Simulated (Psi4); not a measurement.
# Geometry relaxation of BF (part 1 of 2)

The run: geometry relaxation of BF (13768-60-0). Method and program: HF/aug-pcseg-1, RHF (Psi4 1.11).

The geometry comes from this level: PBE0-D4/def2-TZVP.

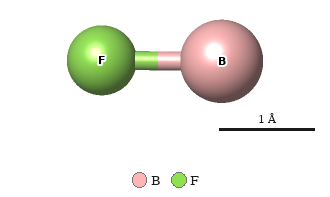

**Figure 1.** The input geometry (ball-and-stick view, seen on its broad side). Bond lengths as drawn: B–F 1.26 Å.

**The input (job.py)**
```python
import psi4

psi4.set_memory('1600 MB')
psi4.set_num_threads(1)
psi4.core.set_output_file('psi4.out', False)

mol = psi4.geometry("""
B      0.000000     0.000000    -0.009350
F      0.000000     0.000000     1.253740
symmetry c1
""")

psi4.set_options({
    'basis': 'aug-pcseg-1',
    'puream': True,
    'scf_type': 'pk',
    'g_convergence': 'gau_tight',
    'geom_maxiter': 50,
})

result, w = psi4.optimize('scf', return_wfn=True)
print(f'total energy {result:.8f} hartree = {result * 27.211386:.5f} eV')
print(mol.to_string(dtype='xyz', units='Angstrom'))
for k, v in sorted(psi4.core.scalar_variables().items()):
    print(f'{k:45s} {v:18.10f}')
```

Machine: 1 thread of Intel Xeon @ 2.70GHz, 189 GiB of memory available, shared host.

Run as:
```bash
python job.py
```

**What the program printed**
```
gradient() will perform analytic gradient computation.

   => Loading Basis Set <=

    Name: AUG-PCSEG-1
    Role: ORBITAL
    Keyword: BASIS

         ---------------------------------------------------------
                                   SCF
                              RHF Reference
                        1 Threads,   1525 MiB Core
         ---------------------------------------------------------

  ==> Geometry <==

    Molecular point group: c1
    Full point group: C_inf_v

    Geometry (in Angstrom), charge = 0, multiplicity = 1:

       Center              X                  Y                   Z               Mass
    ------------   -----------------  -----------------  -----------------  -----------------
         B            0.000000000000     0.000000000000    -0.799684288877    11.009305360000
         F            0.000000000000     0.000000000000     0.463405711123    18.998403162730

  Running in c1 symmetry.

  Rotational constants: A = ************  B =      1.51595  C =      1.51595 [cm^-1]
  Rotational constants: A = ************  B =  45446.91637  C =  45446.91637 [MHz]
  Nuclear repulsion =   18.852951476260600

  Charge       = 0
  Multiplicity = 1
  Electrons    = 14
  Nalpha       = 7
  Nbeta        = 7

  ==> Algorithm <==

  SCF Algorithm Type is PK.
  DIIS enabled.
  MOM disabled.
  Fractional occupation disabled.
  Guess Type is SAD.
  Energy threshold   = 1.00e-08
  Density threshold  = 1.00e-08
  Integral threshold = 1.00e-12

  ==> Primary Basis <==

  Basis Set: AUG-PCSEG-1
    Blend: AUG-PCSEG-1
    Number of shells: 18
    Number of basis functions: 46
    Number of Cartesian functions: 50
    Spherical Harmonics?: true
    Max angular momentum: 2

  ==> Integral Setup <==

  Using in-core PK algorithm.
   Calculation information:
      Number of atoms:                   2
      Number of AO shells:              18
      Number of primitives:             32
      Number of atomic orbitals:        50
      Number of basis functions:        46

      Integral cutoff                 1.00e-12
      Number of threads:                 1

  Performing in-core PK
  Using 1169642 doubles for integral storage.
  We computed 14706 shell quartets total.
  Whereas there are 14706 unique shell quartets.

  ==> DiskJK: Disk-Based J/K Matrices <==

    J tasked:                  Yes
    K tasked:                  Yes
    wK tasked:                  No
    Memory [MiB]:             1144
    Schwarz Cutoff:          1E-12

  Minimum eigenvalue in the overlap matrix is 2.3242989145E-03.
  Reciprocal condition number of the overlap matrix is 5.6519328145E-04.
    Using symmetric orthogonalization.

  ==> Pre-Iterations <==

  SCF Guess: Superposition of Atomic Densities via on-the-fly atomic UHF (no occupation information).

   -------------------------
    Irrep   Nso     Nmo
   -------------------------
     A         46      46
   -------------------------
    Total      46      46
   -------------------------

  ==> Iterations <==

                        Total Energy        Delta E     RMS |[F,P]|

   @RHF iter SAD:  -123.32081437080534   -1.23321e+02   0.00000e+00
   @RHF iter   1:  -124.05261147938648   -7.31797e-01   5.34832e-03 ADIIS/DIIS
   @RHF iter   2:  -124.06472418300217   -1.21127e-02   3.51155e-03 ADIIS/DIIS
   @RHF iter   3:  -124.07278019681121   -8.05601e-03   2.81822e-04 ADIIS/DIIS
   @RHF iter   4:  -124.07287348483956   -9.32880e-05   3.66232e-05 DIIS
   @RHF iter   5:  -124.07287673548380   -3.25064e-06   1.04656e-05 DIIS
   @RHF iter   6:  -124.07287701632927   -2.80845e-07   1.87689e-06 DIIS
   @RHF iter   7:  -124.07287702253622   -6.20695e-09   3.00824e-07 DIIS
   @RHF iter   8:  -124.07287702280023   -2.64009e-10   3.38008e-08 DIIS
   @RHF iter   9:  -124.07287702280436   -4.13536e-12   4.51611e-09 DIIS
  Energy and wave function converged.

  ==> Post-Iterations <==

    Orbital Energies [Eh]
    ---------------------

    Doubly Occupied:

       1A    -26.359637     2A     -7.714587     3A     -1.711400
       4A     -0.862142     5A     -0.750210     6A     -0.750210
       7A     -0.405683

    Virtual:

       8A      0.041517     9A      0.041517    10A      0.051182
      11A      0.072517    12A      0.120050    13A      0.120050
      14A      0.190321    15A      0.203808    16A      0.203808
      17A      0.224299    18A      0.232867    19A      0.232867
      20A      0.287513    21A      0.287513    22A      0.362578
      23A      0.454602    24A      0.532981    25A      0.532981
      26A      0.740530    27A      0.740530    28A      0.743178
      29A      0.754427    30A      0.976643    31A      0.976643
      32A      1.195460    33A      1.477770    34A      1.477770
      35A      1.815020    36A      1.815020    37A      2.054955
      38A      2.077821    39A      2.077821    40A      2.292359
      41A      2.663789    42A      3.069909    43A      3.069909
      44A      3.281773    45A      3.281773    46A      4.001848

    Final Occupation by Irrep:
              A
    DOCC [     7 ]
    NA   [     7 ]
    NB   [     7 ]

  @RHF Final Energy:  -124.07287702280436

   => Energetics <=

    Nuclear Repulsion Energy =             18.8529514762605999
    One-Electron Energy =                -208.7439215601091576
    Two-Electron Energy =                  65.8180930610442090
    Total Energy =                       -124.0728770228043629

Computation Completed

Properties will be evaluated at   0.000000,   0.000000,   0.000000 [a0]

Properties computed using the SCF density matrix

 Multipole Moments:

 ------------------------------------------------------------------------------------
     Multipole            Electronic (a.u.)      Nuclear  (a.u.)        Total (a.u.)
 ------------------------------------------------------------------------------------

 L = 1.  Multiply by 2.5417464519 to convert [e a0] to [Debye]
 Dipole X            :          0.0000000            0.0000000            0.0000000
 Dipole Y            :          0.0000000            0.0000000            0.0000000
 Dipole Z            :          0.0218193            0.3254674            0.3472868
 Magnitude           :                                                    0.3472868

 ------------------------------------------------------------------------------------

	total time  =          1 seconds =       0.02 minutes

         ------------------------------------------------------------
                                   SCF GRAD
         ------------------------------------------------------------

  ==> Geometry <==

    Molecular point group: c1
    Full point group: C_inf_v

    Geometry (in Angstrom), charge = 0, multiplicity = 1:

       Center              X                  Y                   Z               Mass
    ------------   -----------------  -----------------  -----------------  -----------------
         B            0.000000000000     0.000000000000    -0.799684288877    11.009305360000
         F            0.000000000000     0.000000000000     0.463405711123    18.998403162730

  Nuclear repulsion =   18.852951476260600

  ==> Basis Set <==

  Basis Set: AUG-PCSEG-1
    Blend: AUG-PCSEG-1
    Number of shells: 18
    Number of basis functions: 46
    Number of Cartesian functions: 50
    Spherical Harmonics?: true
    Max angular momentum: 2

  ==> DirectJKGrad: Integral-Direct SCF Gradients <==

    Gradient:                    1
    J tasked:                  Yes
    K tasked:                  Yes
    wK tasked:                  No
    Integrals threads:           1
    Schwarz Cutoff:          1E-12

  -Total Gradient:
     Atom            X                  Y                   Z
    ------   -----------------  -----------------  -----------------
       1        0.000000000000     0.000000000000    -0.000637193162
       2       -0.000000000000    -0.000000000000     0.000637193162

	total time  =          0 seconds =       0.00 minutes

    			-----------------------------------------

    			 OPTKING 3.0: for geometry optimizations

    			        with contributions from

    			-----------------------------------------

	                            ===> Fragment 1 <==

	 Z (Atomic Numbers)          Masses                          Geom
	       5.000000            11.009305          0.00000000  0.00000000 -1.51118429
	       9.000000            18.998403          0.00000000  0.00000000  0.87570988

	 - Coordinate -           - BOHR/RAD -       - ANG/DEG -
	 R(1,2)           =         2.386894           1.263090

	        --- Internal Coordinate Step in ANG or DEG, aJ/ANG or AJ/DEG ---
	-------------------------------------------------------------------------------
	           Coordinate      Previous         Force          Change          New
	           ----------      --------        ------          ------        ------
	               R(1,2)       1.26309       -0.00525       -0.00043       1.26266
	-------------------------------------------------------------------------------

	                                 ==> Convergence Check <==

	Measures of convergence in internal coordinates in au.

	Criteria marked as inactive (o), active & met (*), and active & unmet ( ).

	----------------------------------------------------------------------------------------------~
	   Step    Total Energy     Delta E     Max Force     RMS Force      Max Disp      RMS Disp   ~
	----------------------------------------------------------------------------------------------~
	  Convergence Criteria              o    1.50e-05 *    1.00e-05 *    6.00e-05 *    4.00e-05 *~
	----------------------------------------------------------------------------------------------~
	     1    -124.07287702   -1.24e+02 o    6.37e-04      6.37e-04      8.11e-04      8.11e-04    ~
	----------------------------------------------------------------------------------------------

Next Geometry in Ang
	Fragment 1 (Ang)

	    B   0.0000000000   0.0000000000  -0.7994697431
	    F   0.0000000000   0.0000000000   0.4631911654

    Structure for next step:
    Molecular point group: c1
    Full point group: C_inf_v

    Geometry (in Angstrom), charge = 0, multiplicity = 1:

    B            0.000000000000     0.000000000000    -0.799412623572
    F            0.000000000000     0.000000000000     0.463248284930

gradient() will perform analytic gradient computation.

  ==> Geometry <==

    Molecular point group: c1
    Full point group: C_inf_v

    Geometry (in Angstrom), charge = 0, multiplicity = 1:

       Center              X                  Y                   Z               Mass
    ------------   -----------------  -----------------  -----------------  -----------------
         B            0.000000000000     0.000000000000    -0.799412623572    11.009305360000
         F            0.000000000000     0.000000000000     0.463248284930    18.998403162730

  Running in c1 symmetry.

  Rotational constants: A = ************  B =      1.51698  C =      1.51698 [cm^-1]
  Rotational constants: A = ************  B =  45477.81017  C =  45477.81017 [MHz]
  Nuclear repulsion =   18.859358296276756

  Charge       = 0
  Multiplicity = 1
  Electrons    = 14
  Nalpha       = 7
  Nbeta        = 7

  ==> Algorithm <==

  SCF Algorithm Type is PK.
  DIIS enabled.
  MOM disabled.
  Fractional occupation disabled.
  Guess Type is READ.
  Energy threshold   = 1.00e-08
  Density threshold  = 1.00e-08
  Integral threshold = 1.00e-12

   => Loading Basis Set <=

    Name: AUG-PCSEG-1
    Role: ORBITAL
    Keyword: BASIS

  Reading orbitals from file scr/psi4.default.64417.180.npy, no projection.

  ==> DiskJK: Disk-Based J/K Matrices <==

    J tasked:                  Yes
    K tasked:                  Yes
    wK tasked:                  No
    Memory [MiB]:             1144
    Schwarz Cutoff:          1E-12

  Minimum eigenvalue in the overlap matrix is 2.3221975739E-03.
  Reciprocal condition number of the overlap matrix is 5.6464801357E-04.
    Using symmetric orthogonalization.

  ==> Pre-Iterations <==

  SCF Guess: Orbitals guess was supplied from a previous computation.

   -------------------------------------------------------
    Irrep   Nso     Nmo     Nalpha   Nbeta   Ndocc  Nsocc
   -------------------------------------------------------
     A         46      46       7       7       7       0
   -------------------------------------------------------
    Total      46      46       7       7       7       0
   -------------------------------------------------------

  ==> Iterations <==

                        Total Energy        Delta E     RMS |[F,P]|

   @RHF iter   0:  -124.07332467164852   -1.24073e+02   3.16872e-05
   @RHF iter   1:  -124.07287733908049    4.47333e-04   5.67554e-06 DIIS
   @RHF iter   2:  -124.07287735490624   -1.58257e-08   3.83941e-06 DIIS
   @RHF iter   3:  -124.07287736407135   -9.16511e-09   2.38482e-07 DIIS
   @RHF iter   4:  -124.07287736417044   -9.90923e-11   5.64457e-08 DIIS
   @RHF iter   5:  -124.07287736417773   -7.29017e-12   1.40388e-08 DIIS
   @RHF iter   6:  -124.07287736417803   -2.98428e-13   2.40208e-09 DIIS
  Energy and wave function converged.

  ==> Post-Iterations <==

    Final Occupation by Irrep:
              A
    DOCC [     7 ]
    NA   [     7 ]
    NB   [     7 ]

  @RHF Final Energy:  -124.07287736417803

   => Energetics <=
```

The Psi4 run behind this (2 atoms in its input) took 5.4 s on one thread of Intel Xeon at 2.7 GHz. The machine was shared, so the time is rough.
